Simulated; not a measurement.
InSiH5OCl2: several calculations on one system

Part 1: Relaxation

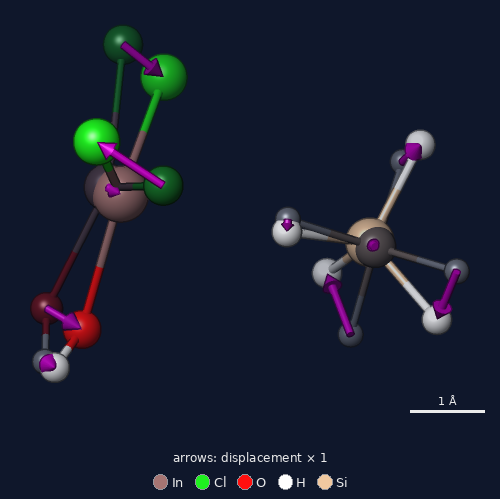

A relaxation of InSiH5OCl2. The starting structure is drawn faded, the final one solid; purple arrows show the displacements, at their true length. The two geometries are superimposed by the best rigid fit.

Style: ball-and-stick. Shown face on.

The run was meant to prepare an end point of a later path (reaction) calculation, from a guessed geometry; whether the relaxed structure still is that end point isn't judged here.

Computed with an electronic-structure code, RKS B3LYP-D4/def2-SVP. (no spin polarisation; force threshold 0.03 eV/Å; at most 50 steps)

> Describe the change and its energy.

The energy falls by 21.7 kJ/mol in 17 geometry steps. The largest force component goes from 0.75 to 0.026 eV/Å. The largest moves after the best rigid fit, 1.08 Å, are those of Cl and H atoms. By element the largest moves are H 1.08 Å, Cl 1.08 Å, O 0.63 Å, In 0.24 Å, Si 0.18 Å. Near-neighbour distances that change, for instance: In–Si 3.728 → 3.506 Å, H–In 2.503 → 2.324 Å, Cl–In 2.415 → 2.354 Å, H–Si 1.478 → 1.513 Å. Bond angles that change, for instance: H–Si–H 110.0° → 112.2°. Cost: 27 s on 4 threads of Intel(R) Xeon(R) 6975P-C (Granite Rapids), on a shared host, peak memory 0.35 GiB.

Limits of the set-up: the start holds two separate molecules, 2.5 Å apart at their closest, whose relative position is a soft coordinate.

Part 2: Relaxation

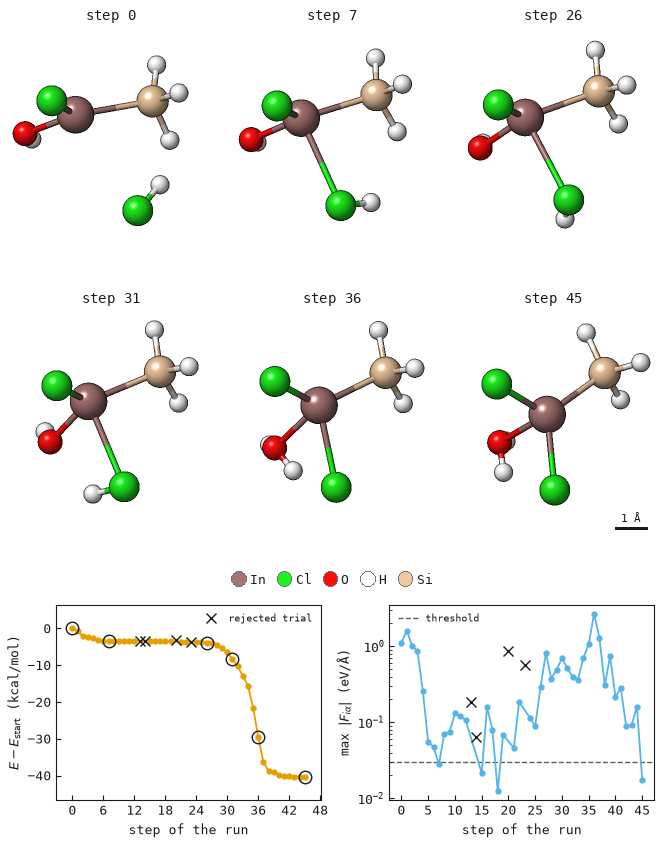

Frames of a relaxation of InSiH₅OCl₂, marked on the history of the run. A ball-and-stick model, seen from a free direction.

The run was meant to prepare an end point of a later path (reaction) calculation, from a guessed geometry; whether the relaxed structure still is that end point isn't judged here.

Computed with an electronic-structure code, RKS B3LYP-D4/def2-SVP. Settings: no spin polarisation; force threshold 0.03 eV/Å; at most 50 steps.

Describe the path.

Answer. After 41 accepted moves (45 points after the start) the energy has fallen by 40.3 kcal/mol. Largest force component: 1.1 eV/Å at the start, 0.018 eV/Å at the end. The line search rejected the trial steps at points 13, 14, 20, 23 of the run, counted from 0. The forces were under the threshold at step 7 (counted from 0), but the run went on from there. An H atom moves most after the best rigid fit: 3.14 Å. Largest moves by element: H 3.14 Å, O 1.31 Å, In 1.23 Å, Cl 0.92 Å, Si 0.48 Å. Some distances before and after: H–O 4.607 → 0.978 Å, Cl–In 3.635 → 2.423 Å, Cl–H 1.337 → 2.479 Å, H–In 3.451 → 2.653 Å. New bonds form, among them: Cl–In (3.64 → 2.42 Å), H–O (4.61 → 0.98 Å). Bonds break, among them: Cl–H (1.34 → 2.48 Å). Bond angles that change, for instance: O–In–Si 131.4° → 106.5°, Cl–In–O 107.9° → 99.3°, In–O–H 113.5° → 121.6°. From step 0 to 7: an H atom moves most (0.64 Å), energy −3.32 kcal/mol. From step 7 to 26: an H atom moves most (0.97 Å), energy −0.52 kcal/mol. From step 26 to 31: an H atom moves most (0.91 Å), energy −4.45 kcal/mol. From step 31 to 36: an H atom moves most (0.94 Å), energy −21.3 kcal/mol. From step 36 to 45: Cl and H atoms move most (0.51 Å), energy −10.7 kcal/mol.

```tsv
step	E − E(0), kcal/mol	largest force component, eV/Å	note
0	0.00	1.1181	
1	-0.63	1.5979	
2	-2.12	1.0105	
3	-2.44	0.8612	
4	-2.68	0.2564	
5	-3.21	0.0551	
6	-3.28	0.0473	
7	-3.32	0.0280	
8	-3.34	0.0705	
9	-3.36	0.0754	
10	-3.36	0.1315	
12	-3.39	0.1067	
14	-3.38	0.0640	rejected
16	-3.41	0.1592	
17	-3.44	0.0797	
19	-3.50	0.0685	
21	-3.56	0.0461	
23	-3.58	0.5709	rejected
25	-3.75	0.0888	
27	-3.91	0.8099	
28	-4.61	0.3764	
30	-6.48	0.7013	
32	-10.28	0.3995	
34	-15.60	0.7031	
36	-29.61	2.6846	
38	-38.72	0.3076	
39	-39.11	0.7432	
41	-40.01	0.2839	
43	-40.25	0.0909	
45	-40.28	0.0176
```

Part 3: Path

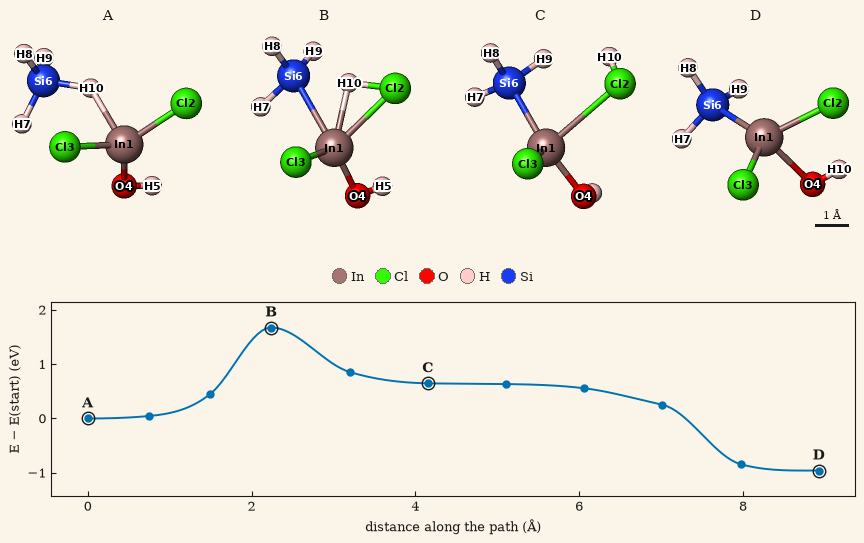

A nudged-elastic-band calculation for InSiH5OCl2, made up at the start of InHOCl2 and SiH$_{4}$. Images are numbered from 0 (start) to 10 (end). Frames A to D are images 0, 3, 5, 10. Style: ball-and-stick. Shown from a free direction.

The calculation used RKS B3LYP-D4/def2-SVP. Set-up: 9 movable images; climbing image; force threshold 0.05 eV/Å; iteration limit 60; starting path through a guess of the saddle point.

**Describe the mechanism and the energy profile.**

Breaking: Si6–H10 (1.51 → 1.90 at the top → 4.45 Å). Forming: In1–Si6 (3.51 → 2.81 at the top → 2.57 Å), O4–H10 (3.20 → 3.56 at the top → 0.98 Å). Forward barrier 1.67 eV, backward barrier 2.63 eV, with image 3 at the top; the reaction energy is −0.96 eV. The band is converged. At the top, the vibrational analysis gives one imaginary mode (1057i cm⁻¹), as a transition state must have.

Limits of the set-up: the start holds two separate molecules, 2.3 Å apart at their closest, whose relative position is a soft coordinate.

Cost: 5 min on 4 threads of Intel(R) Xeon(R) 6975P-C (Granite Rapids), on a shared host, peak memory 0.39 GiB.
